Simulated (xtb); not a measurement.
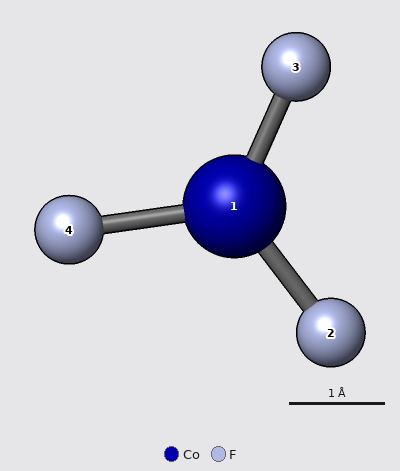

**Figure 1.** The starting structure (ball-and-stick view, seen at a tilt; atoms are numbered from 1 in the order of the input). Sticks mark near contacts. Bond lengths as drawn: Co–F 1.63 to 1.76 Å.

## Geometry relaxation of CoF3 (part 1 of 2)

CoF3, multiplicity 5, computed with GFN2-xTB (xtb 6.7.1).

**Input file (mol.xyz)**
```
4
start
Co     0.00632     0.01135    -0.01683
F      1.68830     0.01086     0.02520
F     -0.79073     1.42728     0.04713
F     -0.86380    -1.51631     0.06907
```

**File input.inp**
```
$opt
   engine=lbfgs
$end
```

Machine: 1 thread of Intel Xeon @ 2.70GHz, 189 GiB of memory available, shared host.

Launch command:
```bash
xtb mol.xyz -c 0 -u 4 --opt tight -I input.inp > run.log 2> xtb.err
```

**Log**
```
* xtb version 6.7.1
   ID    Z sym.   atoms
    1   27 Co     1
    2    9 F      2-4

           -------------------------------------------------
          |                Calculation Setup                |
           -------------------------------------------------

          program call               : xtb mol.xyz -c 0 -u 4 --opt tight -I input.inp
          coordinate file            : mol.xyz
          omp threads                :                     1

           -------------------------------------------------
          |                 G F N 2 - x T B                 |
           -------------------------------------------------

      * Hamiltonian:
        H0-scaling (s, p, d)           1.850000    2.230000    2.230000
        zeta-weighting                 0.500000
      * Dispersion:
        s8                             2.700000
        a1                             0.520000
        a2                             5.000000
        s9                             5.000000
      * Repulsion:
        kExp                           1.500000    1.000000
        rExp                           1.000000
      * Coulomb:
        alpha                          2.000000
        third order                    shell-resolved
        anisotropic                    true
        a3                             3.000000
        a5                             4.000000
        cn-shift                       1.200000
        cn-exp                         4.000000
        max-rad                        5.000000

          ...................................................
          :                      SETUP                      :
          :.................................................:
          :  # basis functions                  22          :
          :  # atomic orbitals                  21          :
          :  # shells                            9          :
          :  # electrons                        30          :
          :  max. iterations                   250          :
          :  Hamiltonian                  GFN2-xTB          :
          :  restarted?                      false          :
          :  GBSA solvation                  false          :
          :  PC potential                    false          :
          :  electronic temp.          300.0000000     K    :
          :  accuracy                    1.0000000          :
          :  -> integral cutoff          0.2500000E+02      :
          :  -> integral neglect         0.1000000E-07      :
          :  -> SCF convergence          0.1000000E-05 Eh   :
          :  -> wf. convergence          0.1000000E-03 e    :
          :  Broyden damping             0.4000000          :
          :  net charge                          0          :
          :  unpaired electrons                  4          :
          ...................................................

 iter      E             dE          RMSdq      gap      omega  full diag
   1    -17.8513958 -0.178514E+02  0.719E+00   10.05       0.0  T
   2    -17.8605438 -0.914802E-02  0.507E+00   10.22       1.0  T
   3    -17.8610314 -0.487544E-03  0.175E+00   10.11       1.0  T
   4    -17.8621744 -0.114302E-02  0.418E-01   10.16       1.0  T
   5    -17.8622210 -0.465863E-04  0.308E-01   10.17       1.0  T
   6    -17.8622524 -0.313778E-04  0.745E-02   10.21       1.0  T
   7    -17.8622607 -0.832704E-05  0.688E-03   10.21       7.3  T
   8    -17.8622607  0.492189E-09  0.468E-03   10.21      10.7  T
   9    -17.8622607 -0.264821E-07  0.251E-04   10.21     199.3  T
  10    -17.8622607  0.317968E-11  0.145E-04   10.21     346.0  T

   *** convergence criteria satisfied after 10 iterations ***

         #    Occupation            Energy/Eh            Energy/eV
      -------------------------------------------------------------
         1        2.0000           -0.8670756             -23.5943
       ...           ...                  ...                  ...
        11        2.0000           -0.5316060             -14.4657
        12        2.0000           -0.5261434             -14.3171
        13        1.9986           -0.4746478             -12.9158
        14        1.0014           -0.4621109             -12.5747
        15        1.0000           -0.4579223             -12.4607
        16        1.0000           -0.4120005             -11.2111
        17        1.0000           -0.4084212             -11.1137 (HOMO)
        18                         -0.0332392              -0.9045 (LUMO)
        19                          0.1141688               3.1067
        20                          0.6275237              17.0758
        21                          0.6788155              18.4715
      -------------------------------------------------------------
                  HL-Gap            0.3751820 Eh           10.2092 eV
             Fermi-level           -0.3446077 Eh           -9.3773 eV

 SCC (total)                   0 d,  0 h,  0 min,  0.005 sec
 SCC setup                      ...        0 min,  0.000 sec (  2.074%)
 Dispersion                     ...        0 min,  0.000 sec (  0.612%)
 classical contributions        ...        0 min,  0.000 sec (  0.306%)
 integral evaluation            ...        0 min,  0.001 sec ( 17.460%)
 iterations                     ...        0 min,  0.002 sec ( 50.498%)
 molecular gradient             ...        0 min,  0.001 sec ( 25.908%)
 printout                       ...        0 min,  0.000 sec (  2.949%)

         :::::::::::::::::::::::::::::::::::::::::::::::::::::
         ::                     SUMMARY                     ::
         :::::::::::::::::::::::::::::::::::::::::::::::::::::
         :: total energy             -17.852049033839 Eh    ::
         :: gradient norm              0.056687063395 Eh/a0 ::
         :: HOMO-LUMO gap             10.209220929564 eV    ::
         ::.................................................::
         :: SCC energy               -17.862260600783 Eh    ::
         :: -> isotropic ES            0.063670966071 Eh    ::
         :: -> anisotropic ES          0.000473373974 Eh    ::
         :: -> anisotropic XC         -0.001987394074 Eh    ::
         :: -> dispersion             -0.001308242597 Eh    ::
         :: repulsion energy           0.010211566943 Eh    ::
         :: add. restraining           0.000000000000 Eh    ::
         :: total charge              -0.000000000204 e     ::
         :::::::::::::::::::::::::::::::::::::::::::::::::::::

      -----------------------------------------------------------
     |                       L-ANC optimizer                     |
      -----------------------------------------------------------
          low memory version by Sebastian Ehlert

          ...................................................
          :                      SETUP                      :
          :.................................................:
          :   energy convergence        0.1000000E-05 Eh    :
          :   grad. convergence         0.8000000E-03 Eh/a0 :
          :   optimization log               true           :
          :   writing optlog all                1     steps :
          :   Hessian reset                    20     steps :
          :   maximium step len.        1.0000000     a0    :
          :   LBFGS images                     20           :
          ...................................................
 * calculating model hessian...
Using Lindh-Hessian (1995)
 Shifting diagonal of input Hessian by    1.0000000000000000E-002
 Lowest  eigenvalues of input Hessian
    0.000000    0.000000    0.000000    0.000000    0.000000    0.000000
    0.011990    0.117337    0.157893    0.581023    1.426549    1.762183
 Highest eigenvalues
    0.011990    0.117337    0.157893    0.581023    1.426549    1.762183

........................................................................
.............................. CYCLE    1 ..............................
........................................................................

 iter      E             dE          RMSdq      gap      omega  full diag
   1    -17.8627512 -0.178628E+02  0.624E-01   10.19       0.0  T
   2    -17.8628026 -0.514514E-04  0.420E-01   10.19       1.0  T
   3    -17.8628005  0.211925E-05  0.138E-01   10.19       1.0  T
   4    -17.8628095 -0.900677E-05  0.197E-02   10.18       2.5  T
   5    -17.8628095 -0.297985E-07  0.991E-03   10.18       5.0  T
   6    -17.8628095 -0.439800E-08  0.641E-04   10.18      78.0  T
   7    -17.8628095 -0.573017E-10  0.264E-04   10.18     189.5  T
     SCC iter.                  ...        0 min,  0.002 sec
     gradient                   ...        0 min,  0.001 sec
 * total energy  :   -17.8547263 Eh     change       -0.2677302E-02 Eh
   gradient norm :     0.0340903 Eh/a0  converged?    E=F G=F D=F
   step length   :     0.2401032 a0

........................................................................
.............................. CYCLE    2 ..............................
........................................................................

 iter      E             dE          RMSdq      gap      omega  full diag
   1    -17.8630326 -0.178630E+02  0.547E-01   10.37       0.0  T
   2    -17.8631427 -0.110109E-03  0.473E-01   10.37       1.0  T
   3    -17.8631546 -0.118874E-04  0.233E-01   10.37       1.0  T
   4    -17.8631554 -0.818729E-06  0.180E-02   10.36       2.8  T
   5    -17.8631555 -0.511029E-07  0.931E-03   10.36       5.4  T
   6    -17.8631555 -0.514929E-08  0.112E-03   10.36      44.5  T
   7    -17.8631555 -0.107619E-08  0.364E-04   10.36     137.2  T
   8    -17.8631555 -0.107718E-10  0.978E-05   10.36     511.5  T
     SCC iter.                  ...        0 min,  0.001 sec
     gradient                   ...        0 min,  0.001 sec
 * total energy  :   -17.8564804 Eh     change       -0.1754016E-02 Eh
   gradient norm :     0.0120187 Eh/a0  converged?    E=F G=F D=F
   step length   :     0.1398929 a0

........................................................................
.............................. CYCLE    3 ..............................
........................................................................

 iter      E             dE          RMSdq      gap      omega  full diag
   1    -17.8628668 -0.178629E+02  0.246E-01   10.36       0.0  T
   2    -17.8628929 -0.261136E-04  0.225E-01   10.36       1.0  T
   3    -17.8628957 -0.285483E-05  0.126E-01   10.36       1.0  T
   4    -17.8628958 -0.603998E-07  0.732E-03   10.35       6.8  T
   5    -17.8628958 -0.423436E-08  0.451E-03   10.35      11.1  T
   6    -17.8628958 -0.231936E-08  0.363E-04   10.35     137.7  T
   7    -17.8628958 -0.101696E-09  0.123E-04   10.35     407.5  T
     SCC iter.                  ...        0 min,  0.001 sec
     gradient                   ...        0 min,  0.001 sec
 * total energy  :   -17.8566957 Eh     change       -0.2153916E-03 Eh
   gradient norm :     0.0033200 Eh/a0  converged?    E=F G=F D=F
   step length   :     0.0679640 a0

........................................................................
.............................. CYCLE    4 ..............................
........................................................................

 iter      E             dE          RMSdq      gap      omega  full diag
   1    -17.8628543 -0.178629E+02  0.534E-02   10.36       0.0  T
   2    -17.8628551 -0.773965E-06  0.425E-02   10.36       1.2  T
   3    -17.8628551 -0.583304E-07  0.178E-02   10.36       2.8  T
   4    -17.8628552 -0.268270E-07  0.222E-03   10.36      22.6  T
   5    -17.8628552 -0.278590E-09  0.851E-04   10.36      58.7  T
   6    -17.8628552 -0.181380E-09  0.393E-05   10.36    1271.2  T
     SCC iter.                  ...        0 min,  0.001 sec
     gradient                   ...        0 min,  0.001 sec
 * total energy  :   -17.8567087 Eh     change       -0.1295767E-04 Eh
   gradient norm :     0.0021950 Eh/a0  converged?    E=F G=F D=F
   step length   :     0.0254854 a0

........................................................................
.............................. CYCLE    5 ..............................
........................................................................

 iter      E             dE          RMSdq      gap      omega  full diag
   1    -17.8628966 -0.178629E+02  0.168E-02   10.36       0.0  T
   2    -17.8628967 -0.105713E-06  0.114E-02   10.36       4.4  T
   3    -17.8628967 -0.903094E-08  0.566E-03   10.36       8.8  T
   4    -17.8628967 -0.109879E-08  0.427E-04   10.36     117.2  T
   5    -17.8628967 -0.702371E-11  0.174E-04   10.36     286.6  T
     SCC iter.                  ...        0 min,  0.001 sec
     gradient                   ...        0 min,  0.001 sec
 * total energy  :   -17.8567158 Eh     change       -0.7104049E-05 Eh
   gradient norm :     0.0015494 Eh/a0  converged?    E=F G=F D=F
   step length   :     0.0055047 a0

........................................................................
.............................. CYCLE    6 ..............................
........................................................................

 iter      E             dE          RMSdq      gap      omega  full diag
   1    -17.8630818 -0.178631E+02  0.870E-02   10.37       0.0  T
   2    -17.8630827 -0.930478E-06  0.440E-02   10.37       1.1  T
   3    -17.8630827 -0.278519E-07  0.195E-02   10.37       2.6  T
   4    -17.8630828 -0.644282E-07  0.227E-03   10.37      22.0  T
   5    -17.8630828 -0.566644E-09  0.325E-04   10.37     153.8  T
   6    -17.8630828 -0.247979E-10  0.426E-05   10.37    1173.2  T
     SCC iter.                  ...        0 min,  0.001 sec
     gradient                   ...        0 min,  0.001 sec
 * total energy  :   -17.8567271 Eh     change       -0.1134410E-04 Eh
   gradient norm :     0.0014957 Eh/a0  converged?    E=F G=F D=F
   step length   :     0.0277491 a0

........................................................................
.............................. CYCLE    7 ..............................
........................................................................

 iter      E             dE          RMSdq      gap      omega  full diag
   1    -17.8630402 -0.178630E+02  0.235E-02   10.37       0.0  T
   2    -17.8630403 -0.109673E-06  0.176E-02   10.37       2.8  T
   3    -17.8630403 -0.213602E-08  0.459E-03   10.37      10.9  T
   4    -17.8630403 -0.889602E-08  0.402E-04   10.37     124.3  T
   5    -17.8630403 -0.234124E-11  0.327E-05   10.37    1529.3  T
     SCC iter.                  ...        0 min,  0.001 sec
     gradient                   ...        0 min,  0.001 sec
 * total energy  :   -17.8567320 Eh     change       -0.4899532E-05 Eh
   gradient norm :     0.0008532 Eh/a0  converged?    E=F G=F D=F
   step length   :     0.0054069 a0

........................................................................
.............................. CYCLE    8 ..............................
........................................................................
```

Timing: the xtb run behind this (4 atoms in its input) took 0.09 s (wall time) on one thread of Intel Xeon at 2.7 GHz. The machine was shared with other jobs.
